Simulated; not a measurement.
**Run report: Si16C, molecular dynamics (part 1 of 5)**

- system: Si16C (defect cell, 17 atoms in the cell)
- method: DFT PBE-D3(BJ), scalar-relativistic, plane waves, PAW, PAW set soft_1, spin-polarised

One setting was made poor on purpose. It belongs to a series of runs on one base structure; here: dynamics from the start. Figures and captions count atoms from 1; the log counts them from 0 in places.

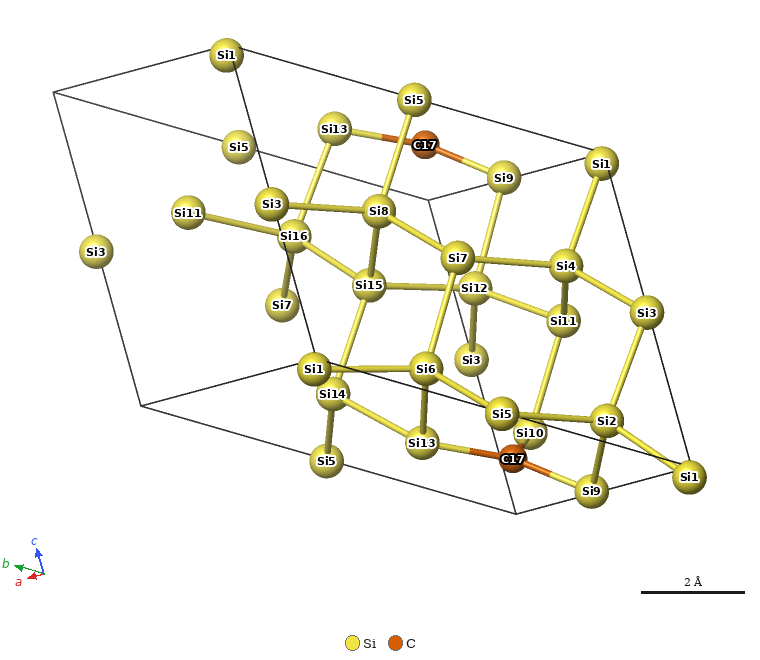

**Figure 1.** The structure as given in the input (ball-and-stick view of the cell of the calculation, seen at an oblique angle; atoms are numbered from 1 in the order of the input). An atom can appear more than once, as a periodic image.

## Input
```yaml
crystal:
  lattice:
    - [0.0, 5.43, 5.43]
    - [5.43, 0.0, 5.43]
    - [5.43, 5.43, 0.0]
  atoms:
    - { symbol: Si, position: [0.03885873, -0.00692463, -0.025158] }
    - { symbol: Si, position: [0.11000119, 0.14790678, 0.11224282] }
    - { symbol: Si, position: [-0.01436894, 0.01182607, 0.4856509] }
    - { symbol: Si, position: [0.1063632, 0.14282847, 0.60710519] }
    - { symbol: Si, position: [-0.02800667, 0.52140437, -0.01462906] }
    - { symbol: Si, position: [0.10969849, 0.62988673, 0.11256642] }
    - { symbol: Si, position: [-0.01401704, 0.51582893, 0.48602679] }
    - { symbol: Si, position: [0.11154528, 0.63832813, 0.61142554] }
    - { symbol: Si, position: [0.47765886, 0.04774745, -0.02266705] }
    - { symbol: Si, position: [0.69174912, 0.06091053, 0.19247757] }
    - { symbol: Si, position: [0.47408538, -0.00687777, 0.53952365] }
    - { symbol: Si, position: [0.61223004, 0.14804059, 0.6097088] }
    - { symbol: Si, position: [0.47723168, 0.49946985, -0.02305842] }
    - { symbol: Si, position: [0.59768135, 0.65315525, 0.09728963] }
    - { symbol: Si, position: [0.48547379, 0.52154404, 0.47161687] }
    - { symbol: Si, position: [0.6125263, 0.63005336, 0.60944381] }
    - { symbol: C, position: [0.53033122, 0.22086784, 1.02989485] }
magnetization:
  spin_polarized: true
basis:
  ecutwfc: 420.0
kpoints:
  mp_grid: { grid: [2, 2, 2] }
hamiltonian:
  xc: pbe
  dispersion: d3bj
  pseudopotentials: { kind: paw, paw: { folder: soft_1 } }
scf:
  occupations: { method: fermi_dirac, width: 0.05 }
  lower_state_search: "off"
  convergence: { dr2_threshold: 0.01 }
  max_iter: 66
md:
  timestep: 1
  n_steps: 200
  ensemble: nve
  temperature: 1200.0
  initial_velocities: maxwell_boltzmann
  seed: 69591
```

Launched with:
```bash
dft run input.yaml --threads 1 --pin off --max-ram 3072MiB --backend cpu --events-out ev --progress --plain --runs-dir out
```

## Output
```
Warning: md: disabling space-group detection — thermal motion breaks the input geometry's symmetry, so no spatial operation reduces the k-mesh or symmetrises the density; time reversal is kept, so that k and −k are solved as one point where they differ and the mesh holds both, and exact exchange and, on two spinor components, a DFT+U term hold to it where the run has them: on two components no moment then forms, and a state that bears one, which a typed moment (crystal.atoms[].spin; refused beside efield: under a hybrid functional) reaches, can lie lower, under hf by electronvolts; crystal.symmetry.detect: false (a key that needs symmetry detection or time reversal refuses this as the deck is read) with time_reversal: false beside it drops time reversal too
Warning: scf.convergence.dr2_threshold = 1e-2 eV is looser than this run's default, which is 1e-7 eV or tighter. The error in the forces grows as the threshold's square root, so leave the key out unless less accurate forces are enough
Engine: dft, aarch64-unknown-linux-gnu
Pseudopotentials: kind: paw
Pseudopotential: Si, paw, valence charge 4, recommended cutoff 420 eV (normal), [file]
Pseudopotential: C, paw, valence charge 4, recommended cutoff 420 eV (normal), [file]
Functional definition: PBE
  parameter kappa = 0.804
  parameter beta = 0.06672455060314922
  exchange = pbe_x(kappa = kappa, mu = beta*pi^2/3)
  correlation = pbe_c(beta = beta)
Crystal: 17 atoms, lattice volume = 320.206 Å³
Basis set: ecut = 420 eV, 6231 PW (Γ), exchange–correlation on 108×108×108 points (8 copies of the dense FFT grid, shifted against one another)
Bands: 51, of which v1, the nominal top of the filled ones, is band 34 counted from 1 (33 counted from 0)
Symmetry: 1 space group operations
k-points: 8
Non-local potential: Si, projectors of the file, l = 0: 2, l = 1: 2, l = 2: 1
Non-local potential: C, projectors of the file, l = 0: 2, l = 1: 2, l = 2: 1
PAW form: soft (Blöchl's): semilocal exchange-correlation on the pseudo side does not see the compensation charge
PAW one-centre angular grid: Si, 110 points (default); XC on 64 Gauss nodes
PAW one-centre angular grid: C, 110 points (default); XC on 64 Gauss nodes
Initial density: superposition of atomic densities (chi_scale 0.1, normalization cell, long waves kept (reshape's long-wave potential 0.13 eV rms))
Initial wavefunctions: pseudopotential atomic-orbital guess
Functional: x = pbe(κ = 0.804, μ = 0.2195149727645171), c = pbe(β = 0.06672455060314922)
SCF iter   1: F=—  HF=-10427.473492 eV  |F-HF|=—  |Δ(HF+E_count)|=         —  Δρ=2.92e-2 (↑2.92e-2 ↓2.92e-2)  dr2=1.28e1  dr2_m=0.00e0  M=0.000 μB ∫|m|=0.000 μB  β_m=0.30  ethr=3.10e-3  ⟨swp⟩=10.6  Hψ=2581  notcnv=0  defer=9
preconditioner: auto → Resta (q_TF=auto, 2.107 Å⁻¹)  ε∞=5.2  [insulator: Δε(μ)=0.191 eV  Ē_g=8.314 eV  σ=0.050 eV  W_gap=0.74  n_scr=58 (ndim 8)  ℏωp=17.1 eV  f_vac=0.000  D(μ)=1.14/eV (n_scr^D=0)  ε∞_Penn≈5.2]
spin=Collinear: Resta preconditioning applied to the charge; magnetization (m = ρ↑ − ρ↓) channel mixes plain (no charge-response kernel on spin).
SCF iter   2: F=—  HF=-10425.526314 eV  |F-HF|=—  |Δ(HF+E_count)|=    1.95e0  Δρ=1.89e-2 (↑1.89e-2 ↓1.89e-2)  dr2=4.69e0  dr2_m=0.00e0  M=0.000 μB ∫|m|=0.000 μB  β_m=0.50  ethr=3.10e-3  ⟨swp⟩=2.9  Hψ=849  notcnv=0  defer=49
SCF iter   3: F=—  HF=-10416.341939 eV  |F-HF|=—  |Δ(HF+E_count)|=    9.18e0  Δρ=1.67e-2 (↑1.67e-2 ↓1.64e-2)  dr2=3.40e-1  dr2_m=7.58e-1  M=8.402 μB ∫|m|=8.402 μB  ethr=3.10e-3  ⟨swp⟩=3.4  Hψ=755  notcnv=0  defer=60
Mixer restart at iter 3: flushing history
SCF iter   4: F=—  HF=-10423.437648 eV  |F-HF|=—  |Δ(HF+E_count)|=         —  Δρ=1.66e-2 (↑1.31e-2 ↓1.66e-2)  dr2=6.15e-1  dr2_m=5.32e-1  M=0.943 μB ∫|m|=1.020 μB  β_m=0.50  ethr=5.01e-4  ⟨swp⟩=4.7  Hψ=2057  notcnv=0  defer=125
SCF iter   5: F=—  HF=-10424.044397 eV  |F-HF|=—  |Δ(HF+E_count)|=   6.07e-1  Δρ=9.06e-3 (↑7.31e-3 ↓9.06e-3)  dr2=2.07e-1  dr2_m=1.58e-1  M=0.616 μB ∫|m|=0.702 μB  β_m=0.75  ethr=5.01e-4  ⟨swp⟩=3.0  Hψ=1310  notcnv=0  defer=107
SCF iter   6: F=—  HF=-10424.347599 eV  |F-HF|=—  |Δ(HF+E_count)|=   3.03e-1  Δρ=1.79e-3 (↑7.78e-4 ↓1.79e-3)  dr2=2.60e-2  dr2_m=2.55e-3  M=0.229 μB ∫|m|=0.286 μB  β_m=0.85  ethr=3.05e-4  ⟨swp⟩=3.1  Hψ=1496  notcnv=0  defer=107
iter 7 did not close the SCF: its close was put off for a magnetic moment that had not settled (scf_convergence_deferred on its scf_iter line)
SCF iter   7: F=-10424.351002 eV  HF=-10424.351817 eV  |F-HF|=8.15e-4  |Δ(HF+E_count)|=   4.22e-3  Δρ=9.67e-4 (↑9.67e-4 ↓5.53e-4)  dr2=5.38e-3  dr2_m=9.11e-4  M=0.209 μB ∫|m|=0.246 μB  β_m=0.90  ethr=1.47e-5  ⟨swp⟩=3.0  Hψ=2981  notcnv=0
iter 8 did not close the SCF: its close was put off for a magnetic moment that had not settled (scf_convergence_deferred on its scf_iter line)
SCF iter   8: F=-10424.354389 eV  HF=-10424.354400 eV  |F-HF|=1.06e-5  |Δ(HF+E_count)|=   2.58e-3  Δρ=4.37e-4 (↑4.37e-4 ↓2.90e-4)  dr2=9.19e-4  dr2_m=2.90e-4  M=0.174 μB ∫|m|=0.198 μB  β_m=0.95  ethr=7.90e-6  ⟨swp⟩=2.2  Hψ=2474  notcnv=0
iter 9 did not close the SCF: its close was put off for a magnetic moment that had not settled (scf_convergence_deferred on its scf_iter line)
SCF iter   9: F=-10424.355227 eV  HF=-10424.355291 eV  |F-HF|=6.36e-5  |Δ(HF+E_count)|=   8.91e-4  Δρ=2.65e-4 (↑2.65e-4 ↓1.27e-4)  dr2=2.25e-4  dr2_m=9.78e-5  M=0.139 μB ∫|m|=0.157 μB  β_m=0.97  ethr=1.35e-6  ⟨swp⟩=1.4  Hψ=2185  notcnv=0
iter 10 did not close the SCF: its close was put off for a magnetic moment that had not settled (scf_convergence_deferred on its scf_iter line)
SCF iter  10: F=-10424.355574 eV  HF=-10424.355542 eV  |F-HF|=3.24e-5  |Δ(HF+E_count)|=   2.51e-4  Δρ=1.23e-4 (↑1.23e-4 ↓1.14e-4)  dr2=1.55e-5  dr2_m=4.03e-5  M=0.111 μB ∫|m|=0.126 μB  β_m=0.99  ethr=3.31e-7  ⟨swp⟩=1.0  Hψ=2145  notcnv=0
iter 11 did not close the SCF: its close was put off for a magnetic moment that had not settled (scf_convergence_deferred on its scf_iter line)
SCF iter  11: F=-10424.355733 eV  HF=-10424.355732 eV  |F-HF|=8.62e-7  |Δ(HF+E_count)|=   1.90e-4  Δρ=9.09e-5 (↑4.42e-5 ↓9.09e-5)  dr2=2.18e-5  dr2_m=1.24e-5  M=0.076 μB ∫|m|=0.086 μB  β_m=0.99  ethr=2.28e-8  ⟨swp⟩=1.0  Hψ=2710  notcnv=0
Mixer restart at iter 11: flushing history
SCF iter  12: F=—  HF=-10424.355862 eV  |F-HF|=—  |Δ(HF+E_count)|=         —  Δρ=1.30e-5 (↑1.30e-5 ↓1.30e-5)  dr2=3.90e-6  dr2_m=0.00e0  M=0.000 μB ∫|m|=0.000 μB  β_m=0.99  ethr=2.28e-8  ⟨swp⟩=7.4  Hψ=1422  notcnv=0  defer=48
SCF iter  13: F=-10424.355861 eV  HF=-10424.355862 eV  |F-HF|=5.04e-7  |Δ(HF+E_count)|=   2.97e-7  Δρ=5.47e-6 (↑5.47e-6 ↓5.47e-6)  dr2=8.03e-7  dr2_m=0.00e0  M=0.000 μB ∫|m|=0.000 μB  ethr=5.74e-9  ⟨swp⟩=1.2  Hψ=442  notcnv=0
SCF 1 converged in 13 iterations: F = -10424.355861 eV  dr2 = 8.03e-7
  greatest PAW one-centre occupation: 0.673 electrons in one spin orbital (limit 2), on the C atom at site 16 (counted from 0), in its partial waves of l = 0
md step     0: t =     0.00 fs  T =  1200.0 K  F+E_penalty+E_count = -10424.35586144 eV  E_kin = 2.481792 eV  conserved = -10421.87406946 eV  (13 SCF iters)
Initial density: handed on by an earlier stage of this run
Initial wavefunctions: those handed on with the density
iter 1 solved again at ethr=4.83e-6 eV; its pass at ethr=3.10e-3 eV (dr2=3.28e-3 eV) is discarded
SCF iter   1: F=—  HF=-10424.343256 eV  |F-HF|=—  |Δ(HF+E_count)|=         —  Δρ=5.03e-4 (↑5.03e-4 ↓5.03e-4)  dr2=4.27e-3  dr2_m=0.00e0  M=0.000 μB ∫|m|=0.000 μB  β_m=0.30  ethr=4.83e-6  ⟨swp⟩=4.6  Hψ=2020  notcnv=0  defer=3
preconditioner: auto → Resta (q_TF=auto, 2.107 Å⁻¹)  ε∞=5.5  [insulator: Δε(μ)=0.259 eV  Ē_g=8.054 eV  σ=0.050 eV  W_gap=0.68  n_scr=58 (ndim 8)  ℏωp=17.1 eV  f_vac=0.000  D(μ)=3.87/eV (n_scr^D=14)  ε∞_Penn≈5.5]
spin=Collinear: Resta preconditioning applied to the charge; magnetization (m = ρ↑ − ρ↓) channel mixes plain (no charge-response kernel on spin).
SCF iter   2: F=-10424.341802 eV  HF=-10424.342639 eV  |F-HF|=8.37e-4  |Δ(HF+E_count)|=   6.16e-4  Δρ=3.38e-4 (↑3.38e-4 ↓3.38e-4)  dr2=1.61e-3  dr2_m=0.00e0  M=0.000 μB ∫|m|=0.000 μB  ethr=4.83e-6  ⟨swp⟩=3.0  Hψ=986  notcnv=0
SCF 2 converged in 2 iterations: F = -10424.341802 eV  dr2 = 1.61e-3
md step     1: t =     1.00 fs  T =  1193.7 K  F+E_penalty+E_count = -10424.34180214 eV  E_kin = 2.468828 eV  conserved = -10421.87297413 eV  (2 SCF iters)
[... from here on the SCF iterations and repeated set-up lines of each step are left out, up to the last step ...]
md step     2: t =     2.00 fs  T =  1174.9 K  F+E_penalty+E_count = -10424.30039979 eV  E_kin = 2.429778 eV  conserved = -10421.87062165 eV  (2 SCF iters)
md step     3: t =     3.00 fs  T =  1143.9 K  F+E_penalty+E_count = -10424.23348219 eV  E_kin = 2.365692 eV  conserved = -10421.86779005 eV  (2 SCF iters)
md step     4: t =     4.00 fs  T =  1101.7 K  F+E_penalty+E_count = -10424.14334666 eV  E_kin = 2.278506 eV  conserved = -10421.86484031 eV  (2 SCF iters)
md step     5: t =     5.00 fs  T =  1049.1 K  F+E_penalty+E_count = -10424.03502164 eV  E_kin = 2.169717 eV  conserved = -10421.86530423 eV  (3 SCF iters)
md step     6: t =     6.00 fs  T =   987.9 K  F+E_penalty+E_count = -10423.90795728 eV  E_kin = 2.043216 eV  conserved = -10421.86474128 eV  (2 SCF iters)
md step     7: t =     7.00 fs  T =   920.8 K  F+E_penalty+E_count = -10423.76722238 eV  E_kin = 1.904368 eV  conserved = -10421.86285464 eV  (2 SCF iters)
md step     8: t =     8.00 fs  T =   849.6 K  F+E_penalty+E_count = -10423.61775863 eV  E_kin = 1.757133 eV  conserved = -10421.86062565 eV  (2 SCF iters)
md step     9: t =     9.00 fs  T =   776.4 K  F+E_penalty+E_count = -10423.46413367 eV  E_kin = 1.605678 eV  conserved = -10421.85845569 eV  (2 SCF iters)
md step    10: t =    10.00 fs  T =   703.1 K  F+E_penalty+E_count = -10423.31069558 eV  E_kin = 1.454219 eV  conserved = -10421.85647697 eV  (2 SCF iters)
md step    11: t =    11.00 fs  T =   631.9 K  F+E_penalty+E_count = -10423.16164779 eV  E_kin = 1.306919 eV  conserved = -10421.85472880 eV  (2 SCF iters)
md step    12: t =    12.00 fs  T =   564.6 K  F+E_penalty+E_count = -10423.02093147 eV  E_kin = 1.167709 eV  conserved = -10421.85322246 eV  (2 SCF iters)
md step    13: t =    13.00 fs  T =   502.9 K  F+E_penalty+E_count = -10422.89209626 eV  E_kin = 1.040147 eV  conserved = -10421.85194888 eV  (2 SCF iters)
md step    14: t =    14.00 fs  T =   448.4 K  F+E_penalty+E_count = -10422.77820310 eV  E_kin = 0.927308 eV  conserved = -10421.85089546 eV  (2 SCF iters)
md step    15: t =    15.00 fs  T =   402.1 K  F+E_penalty+E_count = -10422.68173200 eV  E_kin = 0.831692 eV  conserved = -10421.85003968 eV  (2 SCF iters)
md step    16: t =    16.00 fs  T =   365.1 K  F+E_penalty+E_count = -10422.60451979 eV  E_kin = 0.755180 eV  conserved = -10421.84933971 eV  (2 SCF iters)
md step    17: t =    17.00 fs  T =   338.0 K  F+E_penalty+E_count = -10422.54774401 eV  E_kin = 0.698988 eV  conserved = -10421.84875619 eV  (2 SCF iters)
md step    18: t =    18.00 fs  T =   320.9 K  F+E_penalty+E_count = -10422.51190404 eV  E_kin = 0.663662 eV  conserved = -10421.84824163 eV  (2 SCF iters)
md step    19: t =    19.00 fs  T =   313.8 K  F+E_penalty+E_count = -10422.49686461 eV  E_kin = 0.649088 eV  conserved = -10421.84777677 eV  (2 SCF iters)
md step    20: t =    20.00 fs  T =   316.5 K  F+E_penalty+E_count = -10422.50173924 eV  E_kin = 0.654581 eV  conserved = -10421.84715789 eV  (2 SCF iters)
md step    21: t =    21.00 fs  T =   328.3 K  F+E_penalty+E_count = -10422.52539544 eV  E_kin = 0.678934 eV  conserved = -10421.84646121 eV  (2 SCF iters)
md step    22: t =    22.00 fs  T =   348.4 K  F+E_penalty+E_count = -10422.56606648 eV  E_kin = 0.720467 eV  conserved = -10421.84559906 eV  (2 SCF iters)
md step    23: t =    23.00 fs  T =   375.8 K  F+E_penalty+E_count = -10422.62168257 eV  E_kin = 0.777133 eV  conserved = -10421.84454911 eV  (2 SCF iters)
md step    24: t =    24.00 fs  T =   409.4 K  F+E_penalty+E_count = -10422.68988798 eV  E_kin = 0.846616 eV  conserved = -10421.84327191 eV  (2 SCF iters)
md step    25: t =    25.00 fs  T =   448.0 K  F+E_penalty+E_count = -10422.76819227 eV  E_kin = 0.926455 eV  conserved = -10421.84173699 eV  (2 SCF iters)
md step    26: t =    26.00 fs  T =   490.3 K  F+E_penalty+E_count = -10422.85404538 eV  E_kin = 1.014118 eV  conserved = -10421.83992707 eV  (2 SCF iters)
md step    27: t =    27.00 fs  T =   535.3 K  F+E_penalty+E_count = -10422.94490764 eV  E_kin = 1.107074 eV  conserved = -10421.83783387 eV  (2 SCF iters)
md step    28: t =    28.00 fs  T =   581.5 K  F+E_penalty+E_count = -10423.03909408 eV  E_kin = 1.202714 eV  conserved = -10421.83637973 eV  (2 SCF iters)
md step    29: t =    29.00 fs  T =   627.9 K  F+E_penalty+E_count = -10423.13316863 eV  E_kin = 1.298572 eV  conserved = -10421.83459642 eV  (2 SCF iters)
md step    30: t =    30.00 fs  T =   673.3 K  F+E_penalty+E_count = -10423.22509625 eV  E_kin = 1.392463 eV  conserved = -10421.83263330 eV  (2 SCF iters)
md step    31: t =    31.00 fs  T =   716.3 K  F+E_penalty+E_count = -10423.31385975 eV  E_kin = 1.481341 eV  conserved = -10421.83251878 eV  (3 SCF iters)
md step    32: t =    32.00 fs  T =   756.0 K  F+E_penalty+E_count = -10423.39565593 eV  E_kin = 1.563561 eV  conserved = -10421.83209504 eV  (2 SCF iters)
md step    33: t =    33.00 fs  T =   792.3 K  F+E_penalty+E_count = -10423.46864373 eV  E_kin = 1.638628 eV  conserved = -10421.83001540 eV  (2 SCF iters)
md step    34: t =    34.00 fs  T =   824.3 K  F+E_penalty+E_count = -10423.53193377 eV  E_kin = 1.704831 eV  conserved = -10421.82710299 eV  (2 SCF iters)
md step    35: t =    35.00 fs  T =   850.7 K  F+E_penalty+E_count = -10423.58762536 eV  E_kin = 1.759321 eV  conserved = -10421.82830420 eV  (3 SCF iters)
md step    36: t =    36.00 fs  T =   870.8 K  F+E_penalty+E_count = -10423.62860086 eV  E_kin = 1.800978 eV  conserved = -10421.82762265 eV  (2 SCF iters)
md step    37: t =    37.00 fs  T =   885.0 K  F+E_penalty+E_count = -10423.65599268 eV  E_kin = 1.830229 eV  conserved = -10421.82576326 eV  (2 SCF iters)
md step    38: t =    38.00 fs  T =   892.7 K  F+E_penalty+E_count = -10423.66956198 eV  E_kin = 1.846223 eV  conserved = -10421.82333905 eV  (2 SCF iters)
```

Run time: the PBE-D3(BJ) dynamics run behind this (17 atoms in its input) took 12 min on one thread of Arm Neoverse V2, with a peak memory of 0.64 GiB. The host was shared with other jobs. The program was a development build.
